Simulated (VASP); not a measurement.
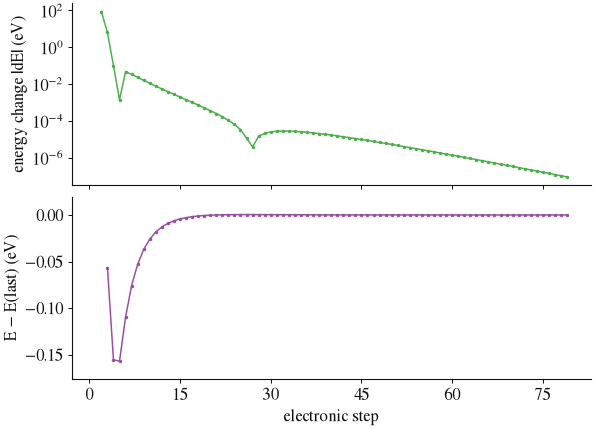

The plot shows the electronic steps of a calculation: energy change |dE|, free energy less its last value. The first two energies lie far off the scale and aren't drawn.

GaAs (2 atoms in the cell), run with VASP.

INCAR
```
ENCUT = 520.000000
SIGMA = 0.020000
EDIFF = 1.00e-07
GGA = PE
PREC = Accurate
IBRION = -1
ISIF = 2
ISMEAR = -1
NBANDS = 16
NELM = 120
NSW = 0
LASPH = .TRUE.
LCHARG = .FALSE.
LWAVE = .FALSE.
LREAL = .FALSE.
IMIX = 1
AMIX = 0.1
IVDW = 12
```

KPOINTS
```
KPOINTS created by Atomic Simulation Environment
0
Gamma
8 8 8
0 0 0
```

POSCAR
```
Ga As
 1.0000000000000000
     0.0000000000000000    2.8330850946999999    2.8622658712000000
     2.8330850946999999    0.0000000000000000    2.8622658712000000
     2.8330850946999999    2.8330850946999999    0.0000000000000000
 Ga  As
   1   1
Cartesian
  0.0000000000000000  0.0000000000000000  0.0000000000000000
  1.4165425473499997  1.4165425473499997  1.4311329355999998
```

Did the calculation converge?

Answer. It converged, after 79 steps. The energy change falls unevenly and jumps up by a factor of two or more twice on the way down, most sharply at step 6 (by a factor of about 30). The jump at step 6 comes where the charge density, held fixed for the first 5 steps, starts to be updated.

Timing: the VASP run behind this (2 atoms in its input) took 4.5 min on one MPI rank of Intel Xeon Platinum 8488C. Command: `mpirun -np 1 vasp_std`. The host was shared, so the time is rough.
